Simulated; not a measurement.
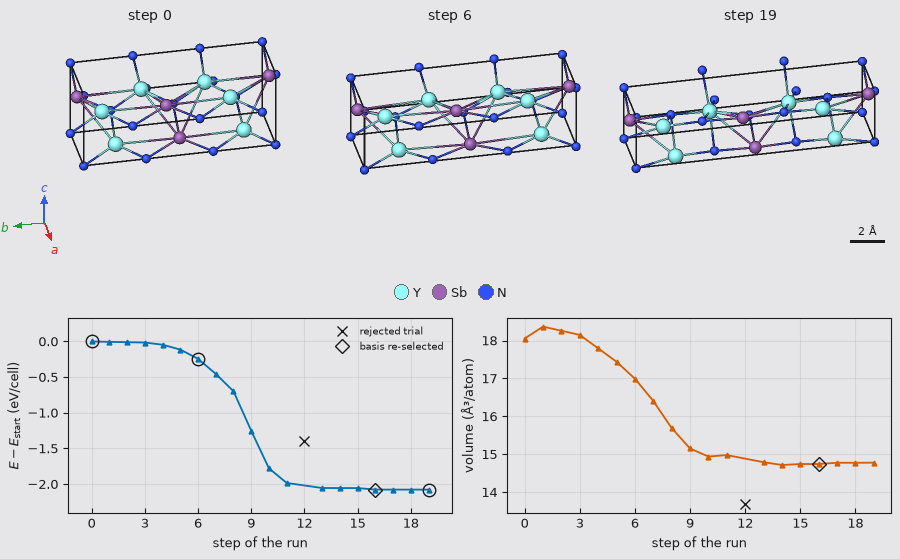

Frames of a relaxation of crystalline Y₂SbN₃ (built on the Cu2GeS3-44 type type), marked on the history of the run. The picture is a ball-and-stick view of the conventional cell (2 times the calculation's cell), seen from a free direction. Lengths and directions refer to the drawn axes.

The calculation used DFT, r2SCAN+rVV10, plane waves, PAW.

The input:
```yaml
crystal:
  lattice:
    - [-1.9050415648, 5.8229564583, 2.4409616808]
    - [1.9050415648, -5.8229564583, 2.4409616808]
    - [1.9050415648, 5.8229564583, -2.4409616808]
  atoms:
    - { symbol: "Y", position: [0.4227314737, 0.2569546748, 0.1657767989] }
    - { symbol: "Y", position: [0.0911778759, 0.2569546748, 0.8342232011] }
    - { symbol: Sb, position: [0.7451885987, 0.2451885987, 0.5] }
    - { symbol: "N", position: [0.3271651858, 0.0018562522, 0.3253089336] }
    - { symbol: "N", position: [0.6765473186, 0.0018562522, 0.6746910664] }
    - { symbol: "N", position: [-0.0038124627, -0.0038124627, 0.0] }
kpoints:
  mp_grid: { grid: [8, 8, 8] }
hamiltonian:
  xc: r2scan
  dispersion: rvv10
scf:
  occupations: { method: fermi_dirac, width: 0.03 }
relax:
  f_tol: 0.01
  cell: {}
  max_steps: 120
output:
  write_density: true
  write_potential: true
  elf: true
  volumetric_format: npy
```

Launched with:
```bash
dft run input.yaml --threads 2 --pin off --max-ram 29491MiB --backend cpu --events-out ev --progress --plain --runs-dir out
```

Question: What happens along the run?

Answer: The run was cut off at its time limit before the program reported convergence, but its last step already meets the force threshold: the largest component is 0.0025 eV/Å against 0.01 eV/Å. The pressure is within 0.01 GPa of its target. The largest moves relative to the cell, 0.58 Å, are those of N4 and N5. N5 goes along +c. Largest moves by element: N 0.58 Å, Y 0.39 Å, Sb 0.36 Å. The volume changes by −18.1 %, with a 3.810 → 3.468 Å (−9.0 %), b 11.646 → 14.458 Å (+24.1 %), c 4.882 → 3.536 Å (−27.6 %). Among the contacts that change: Y1–N5 4.151 → 2.433 Å, Y1–Y1 4.882 → 3.536 Å, Y1–Sb3 3.893 → 4.839 Å, Y1–Y1 (another image) 3.810 → 3.468 Å. New near contacts form: Y1–N5 (4.15 → 2.43 Å), Y2–N4 (4.15 → 2.43 Å). Bond angles that change, for instance: Y1–N4–Sb3 115.9° → 176.8°, Y1–N6–Y2 113.2° → 154.0°, Y2–N4–Y2 115.6° → 86.8°. The space group stays Imm2 (No. 44). Over 17 accepted moves (19 points after the start) the energy falls by 2.077 eV per cell of the calculation. Largest force component: 0.14 eV/Å at the start, 0.0025 eV/Å at the end. The pressure goes from 1.41 to 0.00 GPa. The line search rejected the trial step at point 12 of the run, counted from 0. At 1 point the geometry stayed and the basis and grid were re-selected for the new cell (energy shift of 20.6 meV per cell of the calculation at most each time). The run took 12 min on 2 threads of AMD EPYC 7R13 Processor (Zen 3), with other jobs on the host, peak memory 1 GiB. Energy changes below include the shifts from bases selected anew. From step 0 to 6: Sb and N atoms move most (0.11 Å), volume −5.9 %, energy −0.243 eV per cell of the calculation. From step 6 to 19: N atoms move most (0.49 Å), volume −13.0 %, energy −1.834 eV per cell of the calculation.

```json
{"step": "0", "E − E(0), meV/atom": "0.00", "largest force component, eV/Å": "0.1444", "pressure, GPa": "1.41", "volume, Å³/atom": "18.052", "note": ""}
{"step": "1", "E − E(0), meV/atom": "-0.94", "largest force component, eV/Å": "0.1240", "pressure, GPa": "-0.91", "volume, Å³/atom": "18.366", "note": ""}
{"step": "2", "E − E(0), meV/atom": "-1.76", "largest force component, eV/Å": "0.0273", "pressure, GPa": "-0.25", "volume, Å³/atom": "18.258", "note": ""}
{"step": "3", "E − E(0), meV/atom": "-2.55", "largest force component, eV/Å": "0.0375", "pressure, GPa": "0.14", "volume, Å³/atom": "18.147", "note": ""}
{"step": "4", "E − E(0), meV/atom": "-7.56", "largest force component, eV/Å": "0.1163", "pressure, GPa": "0.63", "volume, Å³/atom": "17.794", "note": ""}
{"step": "5", "E − E(0), meV/atom": "-18.99", "largest force component, eV/Å": "0.2789", "pressure, GPa": "0.35", "volume, Å³/atom": "17.440", "note": ""}
{"step": "6", "E − E(0), meV/atom": "-40.48", "largest force component, eV/Å": "0.5255", "pressure, GPa": "-0.18", "volume, Å³/atom": "16.993", "note": ""}
{"step": "7", "E − E(0), meV/atom": "-75.69", "largest force component, eV/Å": "0.8625", "pressure, GPa": "-0.48", "volume, Å³/atom": "16.405", "note": ""}
{"step": "8", "E − E(0), meV/atom": "-116.29", "largest force component, eV/Å": "1.2294", "pressure, GPa": "-0.09", "volume, Å³/atom": "15.692", "note": ""}
{"step": "9", "E − E(0), meV/atom": "-208.60", "largest force component, eV/Å": "1.1605", "pressure, GPa": "-0.35", "volume, Å³/atom": "15.152", "note": ""}
{"step": "10", "E − E(0), meV/atom": "-296.45", "largest force component, eV/Å": "0.8096", "pressure, GPa": "-2.18", "volume, Å³/atom": "14.940", "note": ""}
{"step": "11", "E − E(0), meV/atom": "-330.56", "largest force component, eV/Å": "0.7077", "pressure, GPa": "-1.80", "volume, Å³/atom": "14.978", "note": ""}
{"step": "12", "E − E(0), meV/atom": "-232.14", "largest force component, eV/Å": "0.9343", "pressure, GPa": "16.10", "volume, Å³/atom": "13.677", "note": "rejected"}
{"step": "13", "E − E(0), meV/atom": "-342.36", "largest force component, eV/Å": "0.0363", "pressure, GPa": "-0.55", "volume, Å³/atom": "14.791", "note": ""}
{"step": "14", "E − E(0), meV/atom": "-342.52", "largest force component, eV/Å": "0.0325", "pressure, GPa": "0.29", "volume, Å³/atom": "14.717", "note": ""}
{"step": "15", "E − E(0), meV/atom": "-342.57", "largest force component, eV/Å": "0.0083", "pressure, GPa": "0.01", "volume, Å³/atom": "14.743", "note": ""}
{"step": "16", "E − E(0), meV/atom": "-346.01", "largest force component, eV/Å": "0.0110", "pressure, GPa": "0.29", "volume, Å³/atom": "14.743", "note": "same geometry, new basis"}
{"step": "17", "E − E(0), meV/atom": "-346.14", "largest force component, eV/Å": "0.0292", "pressure, GPa": "0.00", "volume, Å³/atom": "14.776", "note": ""}
{"step": "18", "E − E(0), meV/atom": "-346.15", "largest force component, eV/Å": "0.0274", "pressure, GPa": "0.04", "volume, Å³/atom": "14.775", "note": ""}
{"step": "19", "E − E(0), meV/atom": "-346.16", "largest force component, eV/Å": "0.0025", "pressure, GPa": "0.00", "volume, Å³/atom": "14.778", "note": ""}
```
